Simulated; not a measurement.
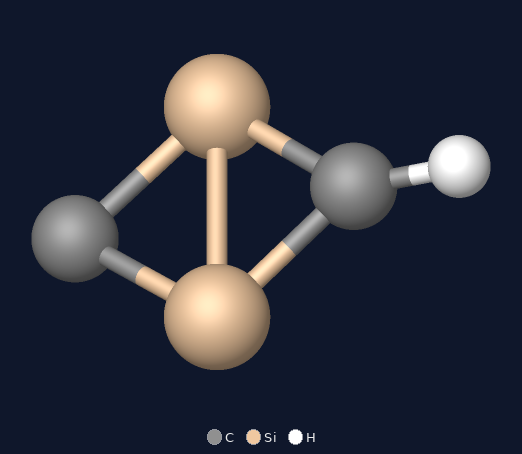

Ball-and-stick drawing of a structure. Every bond is drawn as one stick, whatever its order.

The species is neutral and a spin doublet.

Give the formula.

Answer. C2HSi2, 5 atoms: 2 carbon, 1 hydrogen and 2 silicon.

How many sets of symmetry-equivalent atoms are there?

Answer. 4: 1 C, 2 Si, 1 C, 1 H.

Give the symmetry (Schoenflies symbol).

Answer. C2v.

More results for the same structure follow; atom numbers are the same in all pictures, views and colours differ. Computed geometry: PBE0-D4/def2-TZVP optimisation. No frequency run is at hand to confirm it as a minimum.

### Dipole moment

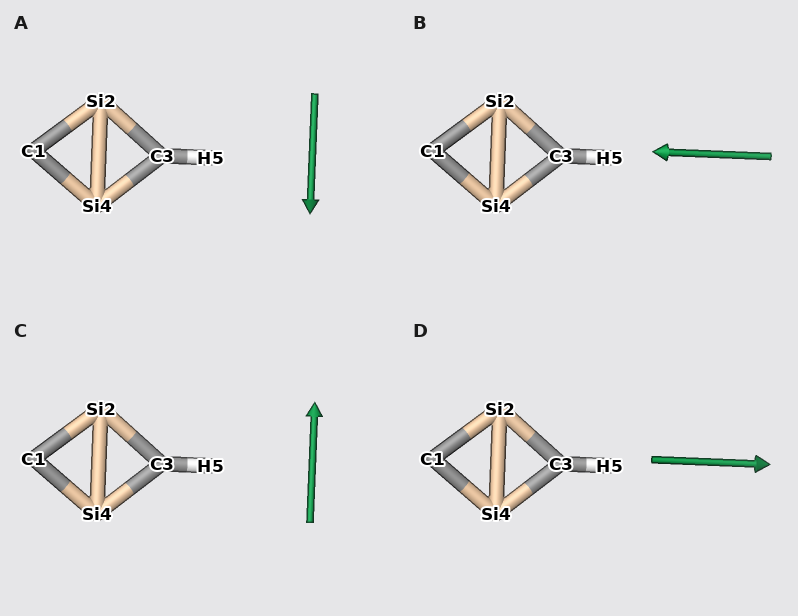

The same molecule four times, each with an arrow. No frequency run is at hand to confirm it as a minimum. Method: UKS PBE0-D4/def2-TZVP.

Which arrow points along the dipole moment, from the negative to the positive end?

Answer. D. The dipole moment is 3.35 D; it points from the side of C1 to the side of H5 (the outermost atoms at the two ends).

### Electronic properties

No frequency run is at hand to confirm it as a minimum. Method: UKS PBE0-D4/def2-TZVPP.

Give the HOMO energy (Kohn–Sham orbital) at this level.

Answer. −6.73 eV.

Estimate the ⟨S²⟩ of the determinant.

Answer. 0.778.

### Charges

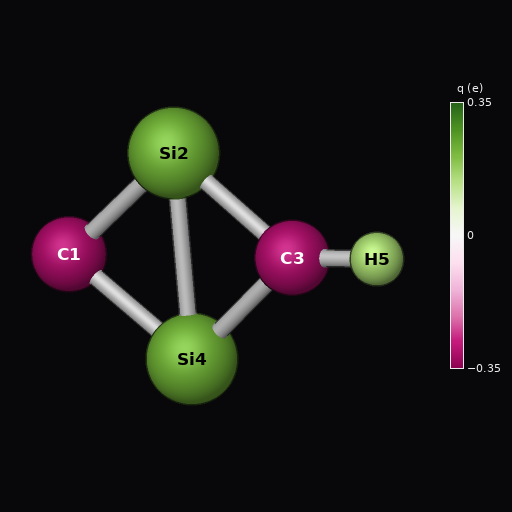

Atoms are coloured by their Mulliken charges. No frequency run is at hand to confirm it as a minimum. Method: UKS PBE0-D4/def2-TZVP.

Give the Mulliken charges atom by atom.

```tsv
atom	value (e)
C1	−0.31
Si2	0.23
C3	−0.31
Si4	0.23
H5	0.16
```

Mulliken values depend strongly on the basis set and can even reverse the polarity of a bond.

Wall-clock times with 5 atoms in the input: PBE0-D4/def2-TZVPP, 9.5 s; PBE0-D4/def2-TZVP, 33 s. They ran on 2 threads of Arm Neoverse V1. Launch command: `dft run in.yaml --threads 2 --pin off --events-out ev --progress --plain --max-ram 4352MiB`. The times give a sense of scale, and aren't a controlled comparison. The hosts were shared, so the times are rough. The program was a development build.
